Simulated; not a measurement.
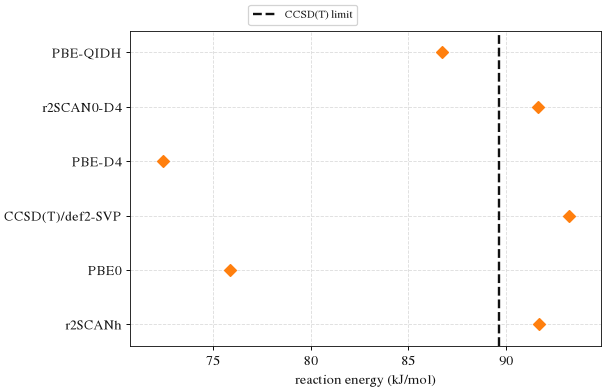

Electronic reaction energy of AlNH₄O ([NH2][AlH][OH]) + AlH₃ ([AlH3]) → Al₂H₄O ([OH][AlH][AlH2]) + NH₃ (N) (SMILES in brackets) at several levels (functionals in def2-TZVPP unless a basis is named), isolated molecules at PBE0-D4 triple-zeta geometries, minima by their frequencies, no zero-point or thermal terms. The line is frozen-core CCSD(T) at the basis limit (MP2 extrapolated from triple and quadruple zeta, plus CCSD(T) less MP2 in a smaller set). PBE-QIDH holds a correlation term that converges slowly with the basis, so part of the distance to the limit is basis error. No dispersion term is added to PBE-QIDH, PBE0 and r2SCANh. The distance of CCSD(T)/def2-SVP to the limit includes basis error.

Question: What range do the values span, the line included?

Answer: From 72.4 kJ/mol (PBE-D4) to 93.2 kJ/mol (CCSD(T)/def2-SVP).

Question: What do zero-point energy and temperature add?

Answer: Zero-point change 9.5 kJ/mol; at 298.15 K and 1 bar the CCSD(T) limit plus thermal terms gives an enthalpy of reaction of 101.3 and a free energy of 96.0 kJ/mol (harmonic PBE0-D4 modes, ideal gas).
